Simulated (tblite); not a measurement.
# C4H5N3Si: geometry relaxation

System: C4H5N3Si, SMILES C#Cc1n[nH]nc1[SiH3].
Method: GFN2-xTB geometry optimisation, gas phase (tblite 0.8.0).

It belongs to a series of runs on one base structure; here: H replaced by ethynyl.

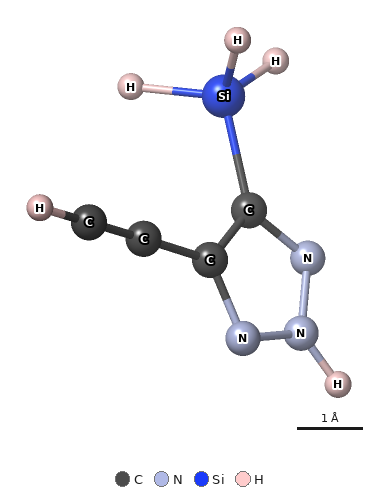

*The starting structure (ball-and-stick view, seen at a tilt).*

Bond lengths as drawn: C–C 1.20 to 1.43 Å, C–H 1.07 Å, C–N 1.32 to 1.34 Å, C–Si 1.86 Å, H–N 1.01 Å, H–Si 1.48 to 1.50 Å and N–N 1.33 to 1.35 Å.

Results in brief:

- outcome: converged
- total energy: −585.2812 eV
- hardware: 1 CPU thread, shared host
- peak memory: 0.18 GiB

Input:
```
{"job": {"kind": "relax", "xc": "GFN2-xTB", "basis": "xTB"}, "charge": 0, "multiplicity": 1}
C     -1.638900    -2.396600     0.336100
C     -0.715800    -1.651600     0.181900
C      0.409500    -0.785600     0.022600
N      1.624900    -1.304600    -0.066000
N      2.380400    -0.214700    -0.205500
N      1.757400     0.981100    -0.247100
C      0.479100     0.619300    -0.098000
Si    -0.972700     1.781300    -0.038900
H     -2.464500    -3.061600     0.466900
H      3.388300    -0.282600    -0.299900
H     -1.720000     1.646600     1.240800
H     -1.947300     1.465300    -1.131600
H     -0.584800     3.204100    -0.179100
```

The first line tells a small driver script what to run in tblite; the rest is the geometry in Å.

Run as:
```bash
OMP_NUM_THREADS=1 python <driver script> task.json out
```

Output:
```
step      E/eV     max force
  0    -585.09607    2.601
  1    -585.19111    2.896
  2    -585.19280    2.847
  3    -585.24951    0.327
  4    -585.25401    0.202
  5    -585.26008    0.174
  6    -585.26217    0.194
  7    -585.26657    0.150
  8    -585.26863    0.125
  9    -585.27093    0.132
 10    -585.27317    0.170
 11    -585.27543    0.165
 12    -585.27656    0.073
 13    -585.27696    0.049
 14    -585.27722    0.051
 15    -585.27766    0.068
 16    -585.27835    0.106
 17    -585.27924    0.091
 18    -585.28005    0.079
 19    -585.28058    0.052
 20    -585.28086    0.032
 21    -585.28101    0.024
 22    -585.28108    0.017
 23    -585.28113    0.015
 24    -585.28117    0.013
 25    -585.28120    0.014
 26    -585.28122    0.010
 27    -585.28123    0.008
```

Trajectory as extended XYZ (Å, eV, eV/Å), 8 of the 28 frames kept, from step=0 to step=27:
```
13
Properties=species:S:1:pos:R:3:forces:R:3 step=0 energy=-585.09607
C    -1.6389   -2.3966    0.3361   -0.8040  -0.6220   0.1240
C    -0.7158   -1.6516    0.1819    0.6990   0.9160  -0.0780
C     0.4095   -0.7856    0.0226   -0.7800  -1.1600  -0.0060
N     1.6249   -1.3046   -0.0660    0.7050   1.7650  -0.0490
N     2.3804   -0.2147   -0.2055    0.4530   0.2940  -0.1900
N     1.7574    0.9811   -0.2471   -0.5060  -2.5320   0.3140
C     0.4791    0.6193   -0.0980   -0.0140   0.7170  -0.0080
Si   -0.9727    1.7813   -0.0389   -0.9410   0.7300  -0.0900
H    -2.4645   -3.0616    0.4669    0.5410   0.4350  -0.0950
H     3.3883   -0.2826   -0.2999   -0.1900  -0.0010   0.0090
H    -1.7200    1.6466    1.2408    0.3080  -0.1060  -0.2580
H    -1.9473    1.4653   -1.1316    0.4360  -0.0240   0.3140
H    -0.5848    3.2041   -0.1791    0.0950  -0.4110   0.0150
13
Properties=species:S:1:pos:R:3:forces:R:3 step=4 energy=-585.25401
C    -1.6402   -2.3964    0.3359    0.0770   0.0850  -0.0190
C    -0.7168   -1.6421    0.1838   -0.0320   0.0330   0.0250
C     0.4000   -0.8002    0.0186    0.0590  -0.0880  -0.0340
N     1.6395   -1.2761   -0.0642   -0.0280  -0.0250   0.0330
N     2.3882   -0.2103   -0.2112   -0.0290   0.0320  -0.0290
N     1.7435    0.9364   -0.2395   -0.1970  -0.0060   0.0430
C     0.4619    0.6207   -0.0949   -0.1830  -0.0660   0.0280
Si   -0.9997    1.8036   -0.0415   -0.0480   0.0530   0.0010
H    -2.4524   -3.0507    0.4645    0.0480   0.0730  -0.0140
H     3.3908   -0.2812   -0.3006    0.0090   0.0650  -0.0080
H    -1.7085    1.6412    1.2335    0.0930  -0.0800   0.0060
H    -1.9322    1.4627   -1.1228    0.0920  -0.0670  -0.0100
H    -0.5785    3.1928   -0.1793    0.1390  -0.0080  -0.0220
13
Properties=species:S:1:pos:R:3:forces:R:3 step=8 energy=-585.26863
C    -1.6375   -2.3886    0.3339   -0.0900  -0.0580   0.0130
C    -0.7160   -1.6361    0.1874    0.0210  -0.0850  -0.0040
C     0.4026   -0.8140    0.0165   -0.0380   0.0430   0.0290
N     1.6440   -1.2777   -0.0629   -0.0020   0.0560  -0.0310
N     2.3755   -0.1989   -0.2136    0.0190   0.0360   0.0180
N     1.7105    0.9378   -0.2333    0.0770   0.0300  -0.0270
C     0.4359    0.6045   -0.0906    0.0370   0.0210   0.0010
Si   -1.0020    1.8100   -0.0409   -0.0260  -0.0070  -0.0160
H    -2.4482   -3.0366    0.4624   -0.1180  -0.0390   0.0140
H     3.3793   -0.2595   -0.3015   -0.0140   0.1040  -0.0060
H    -1.6900    1.6226    1.2407    0.0300  -0.0080   0.0020
H    -1.9153    1.4461   -1.1310    0.0410   0.0020   0.0090
H    -0.5432    3.1909   -0.1848    0.0620  -0.0950  -0.0020
13
Properties=species:S:1:pos:R:3:forces:R:3 step=12 energy=-585.27656
C    -1.6521   -2.3925    0.3349    0.0120   0.0230   0.0010
C    -0.7153   -1.6557    0.1898    0.0010  -0.0190   0.0000
C     0.3986   -0.8172    0.0209   -0.0040  -0.0270  -0.0240
N     1.6458   -1.2674   -0.0675    0.0110  -0.0110   0.0380
N     2.3682   -0.1824   -0.2122    0.0440   0.0020  -0.0320
N     1.6978    0.9478   -0.2340   -0.0490   0.0020   0.0190
C     0.4274    0.6017   -0.0878   -0.0270  -0.0070   0.0090
Si   -1.0025    1.8070   -0.0412   -0.0080  -0.0200   0.0160
H    -2.4721   -3.0338    0.4639   -0.0070   0.0240  -0.0040
H     3.3709   -0.2195   -0.3041    0.0720   0.0030  -0.0120
H    -1.6715    1.6081    1.2480   -0.0230   0.0340  -0.0120
H    -1.8981    1.4343   -1.1390   -0.0310   0.0290  -0.0030
H    -0.5016    3.1701   -0.1896    0.0090  -0.0330   0.0030
13
Properties=species:S:1:pos:R:3:forces:R:3 step=15 energy=-585.27766
C    -1.6536   -2.3914    0.3354   -0.0090   0.0030   0.0010
C    -0.7137   -1.6592    0.1896    0.0250  -0.0040  -0.0070
C     0.3993   -0.8201    0.0191    0.0460  -0.0200   0.0200
N     1.6483   -1.2668   -0.0644    0.0420   0.0010  -0.0260
N     2.3713   -0.1807   -0.2151   -0.0240   0.0110   0.0210
N     1.6938    0.9480   -0.2324    0.0350  -0.0090  -0.0130
C     0.4246    0.5993   -0.0867    0.0170  -0.0390  -0.0060
Si   -1.0044    1.8046   -0.0402   -0.0030  -0.0160  -0.0140
H    -2.4752   -3.0307    0.4636   -0.0080   0.0220  -0.0010
H     3.3771   -0.2158   -0.3055   -0.0670   0.0120   0.0040
H    -1.6737    1.6117    1.2475   -0.0390   0.0230   0.0180
H    -1.9007    1.4375   -1.1393   -0.0300   0.0220   0.0000
H    -0.4974    3.1641   -0.1894    0.0150  -0.0060   0.0010
13
Properties=species:S:1:pos:R:3:forces:R:3 step=19 energy=-585.28058
C    -1.6602   -2.3842    0.3368    0.0230   0.0100  -0.0100
C    -0.7010   -1.6773    0.1880    0.0280  -0.0250   0.0120
C     0.4132   -0.8383    0.0207   -0.0060   0.0100   0.0200
N     1.6688   -1.2664   -0.0635   -0.0230  -0.0240  -0.0400
N     2.3736   -0.1693   -0.2169   -0.0050  -0.0200   0.0420
N     1.6825    0.9491   -0.2313   -0.0180  -0.0140  -0.0210
C     0.4180    0.5811   -0.0843   -0.0100   0.0170  -0.0060
Si   -1.0102    1.7902   -0.0392   -0.0080   0.0190   0.0030
H    -2.4920   -3.0113    0.4622    0.0070   0.0270  -0.0020
H     3.3780   -0.1915   -0.3096    0.0100   0.0130   0.0020
H    -1.6890    1.6278    1.2511   -0.0010  -0.0030  -0.0380
H    -1.9163    1.4522   -1.1422    0.0080   0.0010   0.0370
H    -0.4700    3.1384   -0.1896   -0.0050  -0.0130   0.0010
13
Properties=species:S:1:pos:R:3:forces:R:3 step=23 energy=-585.28113
C    -1.6591   -2.3826    0.3360   -0.0020  -0.0050  -0.0020
C    -0.6955   -1.6821    0.1893    0.0020  -0.0060   0.0070
C     0.4147   -0.8401    0.0219    0.0030  -0.0020  -0.0110
N     1.6697   -1.2681   -0.0664    0.0060   0.0070   0.0100
N     2.3738   -0.1696   -0.2140   -0.0030   0.0030  -0.0130
N     1.6801    0.9475   -0.2326    0.0100   0.0020   0.0080
C     0.4161    0.5792   -0.0845    0.0060  -0.0040  -0.0010
Si   -1.0109    1.7897   -0.0389    0.0080   0.0040  -0.0040
H    -2.4935   -3.0051    0.4617   -0.0090   0.0040   0.0010
H     3.3783   -0.1872   -0.3099   -0.0080   0.0000   0.0020
H    -1.6925    1.6299    1.2480   -0.0100  -0.0080  -0.0020
H    -1.9189    1.4543   -1.1387   -0.0060  -0.0070   0.0070
H    -0.4667    3.1346   -0.1895    0.0040   0.0140  -0.0010
13
Properties=species:S:1:pos:R:3:forces:R:3 step=27 energy=-585.28123
C    -1.6592   -2.3830    0.3353   -0.0020   0.0000   0.0000
C    -0.6937   -1.6845    0.1908   -0.0040   0.0040  -0.0030
C     0.4154   -0.8412    0.0210    0.0020  -0.0020   0.0080
N     1.6708   -1.2679   -0.0660    0.0030  -0.0010  -0.0050
N     2.3738   -0.1691   -0.2151    0.0040   0.0020   0.0020
N     1.6800    0.9476   -0.2320   -0.0040   0.0010  -0.0040
C     0.4161    0.5784   -0.0847   -0.0010   0.0000   0.0010
Si   -1.0098    1.7903   -0.0390   -0.0010   0.0020   0.0010
H    -2.4957   -3.0025    0.4618   -0.0040   0.0010   0.0010
H     3.3781   -0.1857   -0.3098    0.0080  -0.0020   0.0010
H    -1.6948    1.6289    1.2463    0.0000  -0.0030  -0.0030
H    -1.9205    1.4535   -1.1365    0.0000  -0.0030   0.0030
H    -0.4648    3.1356   -0.1898   -0.0010   0.0000   0.0000
```

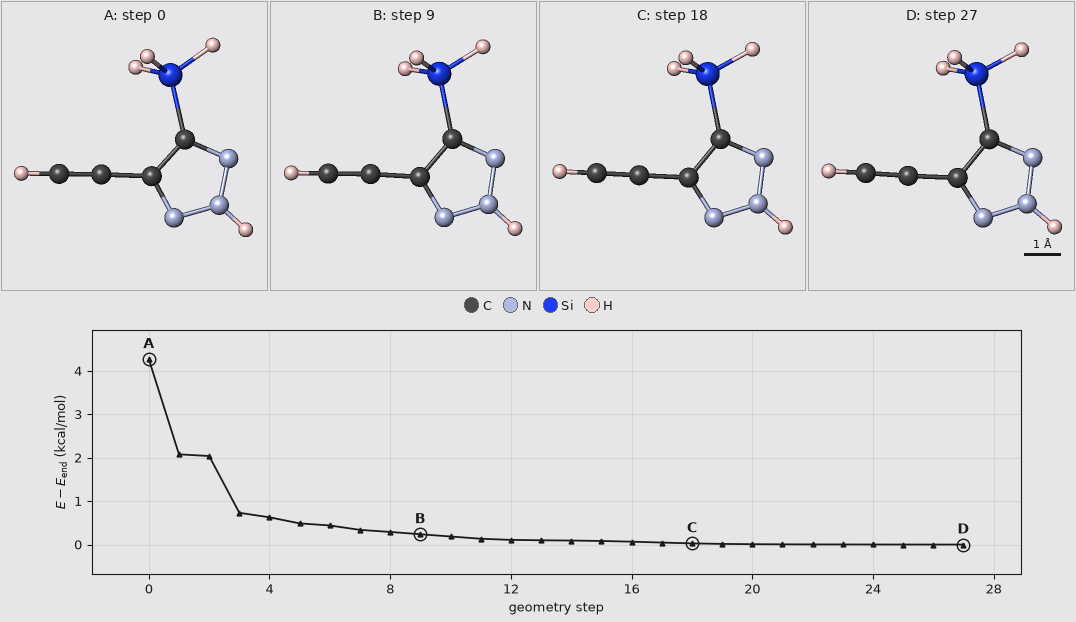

*Frames of the relaxation (ball-and-stick view, seen on its broad side) above the curves, on which the letters mark them (steps are counted from 0).*

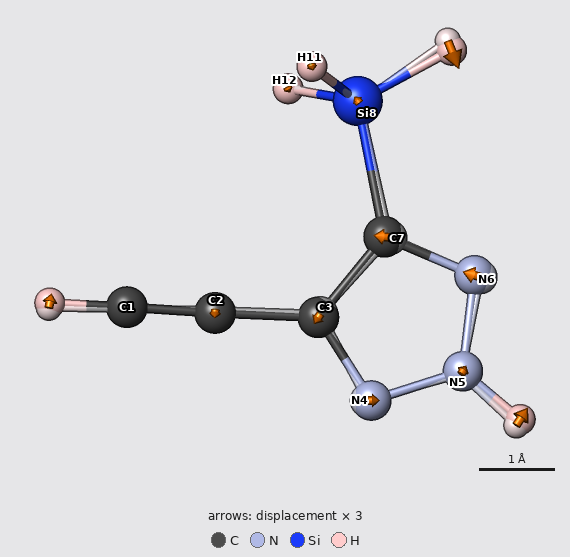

*Start (faint) and end (solid) with the displacements as orange arrows, magnified 3 times (ball-and-stick view, seen on its broad side). The two geometries are laid on each other by the best rigid fit.*

The energy falls by 4.27 kcal/mol in 27 geometry steps. The largest force component goes from 2.5 to 0.008 eV/Å. The largest move after the best rigid fit is that of H13, 0.14 Å. Largest moves by element: H 0.14 Å, N 0.09 Å, C 0.08 Å, Si 0.04 Å. Distances before and after: N5–N6 1.349 → 1.315 Å, Si8–H12 1.498 → 1.465 Å, C2–C3 1.429 → 1.404 Å, Si8–H11 1.488 → 1.465 Å. Among the angles that change: C7–Si8–H13 113.1° → 108.0°, C2–C3–N4 119.5° → 124.2°, C3–C7–Si8 125.5° → 130.0°. (Atoms are counted from 1 in the order of the input.)
